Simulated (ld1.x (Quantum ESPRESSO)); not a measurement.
# Pseudopotential generation for tungsten: TM, BLYP

Task: generate the file, and judge it by its errors in other configurations, its logarithmic derivatives, its ghosts and its cutoff.

Method: ld1.x (Quantum ESPRESSO) 7.5, BLYP, non-relativistic.

### Step 1. Starting point

The settings as typed:

* element: tungsten (W, Z = 74)
* type: norm-conserving Troullier–Martins (Kleinman–Bylander form)
* frozen core: [Kr] 4d10 4f14
* valence charge: 14
* reference configuration: 5s2 5p6 5d4 6s0.5 6p0 (charge +1.5)
* partial waves: 5s (bound): rc 1.40 bohr; 5p (bound): rc 2.00 bohr; 5d (bound): rc 2.70 bohr
* occupied shells without a wave: 6s
* local potential: all-electron potential smoothed inside 1.10 bohr (lloc = -2)
* core correction: a·sin(br)/r model core, default radius (core density twice the valence density)

The nodes and maxima of the atom's own shells, from an earlier all-electron run, set the scale for the radii.

All-electron outer shells of the reference configuration (BLYP, non-relativistic, ld1.x):

```json
{"shell": "5s", "level (eV)": "-75.95", "outermost node (bohr)": "0.58", "outermost maximum (bohr)": "1.05"}
{"shell": "4f", "level (eV)": "-52.78", "outermost node (bohr)": "–", "outermost maximum (bohr)": "0.42"}
{"shell": "5p", "level (eV)": "-51.66", "outermost node (bohr)": "0.59", "outermost maximum (bohr)": "1.13"}
{"shell": "5d", "level (eV)": "-16.43", "outermost node (bohr)": "0.63", "outermost maximum (bohr)": "1.47"}
{"shell": "6s", "level (eV)": "-13.97", "outermost node (bohr)": "1.40", "outermost maximum (bohr)": "2.78"}
{"shell": "6p", "level (eV)": "-9.60", "outermost node (bohr)": "1.57", "outermost maximum (bohr)": "3.35"}
{"shell": "5f", "level (eV)": "-2.58", "outermost node (bohr)": "0.87", "outermost maximum (bohr)": "6.83"}
```

### Step 2. Generation

W.in

```
 &input
   title='W', zed=74., rel=0, dft='BLYP', iswitch=3,
   config='[Xe] 4f14 5d4 6s0.5 6p0',
   nld=3, rlderiv=2.95, eminld=-8.0, emaxld=5.0, deld=0.04
 /
 &inputp
   pseudotype=2, tm=.true., lloc=-2, rcloc=1.10,
   nlcc=.true.,
   file_pseudopw='W.UPF', file_wfcaegen='ae.wfc', file_wfcncgen='nc.wfc', file_beta='beta', file_chi='chi'
 /
3
5S  1  0   2.00   0.00  1.40  1.40  0.0
5P  2  1   6.00   0.00  2.00  2.00  0.0
5D  3  2   4.00   0.00  2.70  2.70  0.0
 &test
   configts(1)='5s2 5p6 5d4 6s0.5 6p0'
 /
```

Started as:

```console
$ ld1.x < W.in > W.out
```

Output in W.out (without the banner and most projector matrices):

```text
     Program LD1 v.7.5
     --------------------------- All-electron run ----------------------------

     W

     atomic number is 74.00
     dft =BLYP   lsd =0 sic =0 latt =0  beta=0.20 tr2=1.0E-14
     Exchange-correlation= BLYP
                           (   1   3   1   3   0   0   0)
     mesh =1273 r(mesh) =  99.08072 a.u. xmin = -7.00 dx = 0.01250
     1 Ry =  13.60569312 eV

     n l     nl                  e(Ry)          e(Ha)          e(eV)
     1 0     1S 1( 2.00)     -4686.8695     -2343.4347    -63768.1075
     2 0     2S 1( 2.00)      -771.0504      -385.5252    -10490.6752
     2 1     2P 1( 6.00)      -739.1447      -369.5723    -10056.5755
     3 0     3S 1( 2.00)      -176.6569       -88.3284     -2403.5395
     3 1     3P 1( 6.00)      -161.8627       -80.9314     -2202.2543
     4 0     4S 1( 2.00)       -36.0064       -18.0032      -489.8919
     4 1     4P 1( 6.00)       -29.8261       -14.9131      -405.8053
     3 2     3D 1(10.00)      -134.2688       -67.1344     -1826.8194
     5 0     5S 1( 2.00)        -5.5819        -2.7910       -75.9459
     5 1     5P 1( 6.00)        -3.7969        -1.8985       -51.6598
     4 2     4D 1(10.00)       -18.5631        -9.2816      -252.5640
     4 3     4F 1(14.00)        -3.8790        -1.9395       -52.7760
     5 2     5D 1( 4.00)        -1.2074        -0.6037       -16.4279
     6 0     6S 1( 0.50)        -1.0267        -0.5134       -13.9691
     6 1     6P 1( 0.00)        -0.7057        -0.3529        -9.6017

     final scf error:  9.5E-15 reached in  30 iterations

     Etot =  -30582.958470 Ry,  -15291.479235 Ha, -416102.347730 eV

     Ekin =   30576.112050 Ry,   15288.056025 Ha,  416009.197448 eV
     Encl =  -72768.101348 Ry,  -36384.050674 Ha, -990060.456082 eV
     Eh   =   12223.382247 Ry,    6111.691124 Ha,  166307.587782 eV
     Exc  =    -614.351419 Ry,    -307.175710 Ha,   -8358.676878 eV

     normalization and overlap integrals

     s(1S/1S) =  1.000000  <r> =   0.0205  <r2> =    0.0006  r(max) =   0.0135
     s(2S/2S) =  1.000000  <r> =   0.0865  <r2> =    0.0088  r(max) =   0.0740
     s(2P/2P) =  1.000000  <r> =   0.0732  <r2> =    0.0065  r(max) =   0.0576
     s(3S/3S) =  1.000000  <r> =   0.2197  <r2> =    0.0550  r(max) =   0.2036
     s(3P/3P) =  1.000000  <r> =   0.2097  <r2> =    0.0508  r(max) =   0.1913
     s(4S/4S) =  1.000000  <r> =   0.4899  <r2> =    0.2706  r(max) =   0.4588
     s(4P/4P) =  1.000000  <r> =   0.4970  <r2> =    0.2807  r(max) =   0.4588
     s(3D/3D) =  1.000000  <r> =   0.1839  <r2> =    0.0395  r(max) =   0.1508
     s(5S/5S) =  1.000000  <r> =   1.1692  <r2> =    1.5360  r(max) =   1.0470
     s(5P/5P) =  1.000000  <r> =   1.2949  <r2> =    1.9003  r(max) =   1.1286
     s(4D/4D) =  1.000000  <r> =   0.5137  <r2> =    0.3055  r(max) =   0.4531
     s(4F/4F) =  1.000000  <r> =   0.5890  <r2> =    0.4320  r(max) =   0.4204
     s(5D/5D) =  1.000000  <r> =   1.8820  <r2> =    4.1879  r(max) =   1.4673
     s(6S/6S) =  1.000000  <r> =   3.1431  <r2> =   11.0835  r(max) =   2.7758
     s(6P/6P) =  1.000000  <r> =   3.8083  <r2> =   16.3151  r(max) =   3.3482

     ------------------------ End of All-electron run ------------------------

     --------------------- Generating NC pseudopotential ---------------------

      Generating local potential from pseudized AE potential:
      Matching radius rcloc =   1.1000
      Enforcing V''(0)=0 (lloc=-2)

      Local pseudo, rcloc= 1.101 Estimated cut-off energy=    25.83 Ry

      Computing core charge for nlcc:

       r > 0.88 : true rho core
       r < 0.88 : rho core = a sin(br)/r    a=  32.31  b=   3.04

      Integrated core pseudo-charge :  13.03

      Wfc   5S  rcut= 1.413  Using Troullier-Martins method

      Wfc   5P  rcut= 2.006  Using Troullier-Martins method

      Wfc   5D  rcut= 2.707  Using Troullier-Martins method

     ------------------- End of pseudopotential generation -------------------

     [... the all-electron block is printed once more ...]


     Computing logarithmic derivative in   2.93646
     Computing logarithmic derivative in   2.93646
     Computing the partial wave expansion
     R is outside the sphere for l=    0 j= 0.00
     R is outside the sphere for l=    1 j= 0.00
     R is outside the sphere for l=    2 j= 0.00

     ---------------------- Testing the pseudopotential ----------------------

     W

     atomic number is 74.00   valence charge is 14.00
     dft =BLYP   lsd =0 sic =0 latt =0  beta=0.20 tr2=1.0E-14
     mesh =1273 r(mesh) =  99.08072 xmin = -7.00 dx = 0.01250

     n l     nl             e AE (Ry)        e PS (Ry)    De AE-PS (Ry)
     1 0     5S   1( 2.00)       -5.58192       -5.58192        0.00000
     2 1     5P   1( 6.00)       -3.79693       -3.79693        0.00000
     3 2     5D   1( 4.00)       -1.20743       -1.20743        0.00000
     2 0     6S   1( 0.50)       -1.02671       -1.10585        0.07914  !
     3 1     6P   1( 0.00)       -0.70571       -0.71808        0.01237  !

     eps = 9.3E-15  iter = 21

     Etot =  -30582.958470 Ry,  -15291.479235 Ha, -416102.347730 eV
     Etotps =  -159.585369 Ry,     -79.792684 Ha,   -2171.269553 eV

     Ekin =      38.883691 Ry,      19.441845 Ha,     529.039562 eV
     Encl =    -269.771453 Ry,    -134.885727 Ha,   -3670.427606 eV
     Ehrt =      94.169505 Ry,      47.084752 Ha,    1281.241384 eV
     Ecxc =     -47.087249 Ry,     -23.543624 Ha,    -640.654657 eV
     (Ecc =     -28.770964 Ry,     -14.385482 Ha,    -391.448901 eV)
     Epseu=      24.220138 Ry,      12.110069 Ha,     329.531763 eV

     ---------------------- End of pseudopotential test ----------------------
```

It took 3.1 s on 1 thread, shared host. This counts the later configuration tests of the new file too.

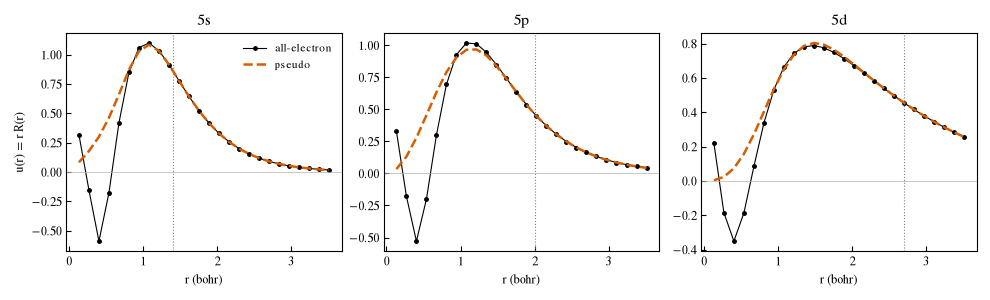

All-electron and pseudo partial waves (5s, 5p, 5d), with the matching radii dotted. The curves join 26 sampled radii, too few to resolve the innermost nodes.

(Part 1 of 2 ends here.)
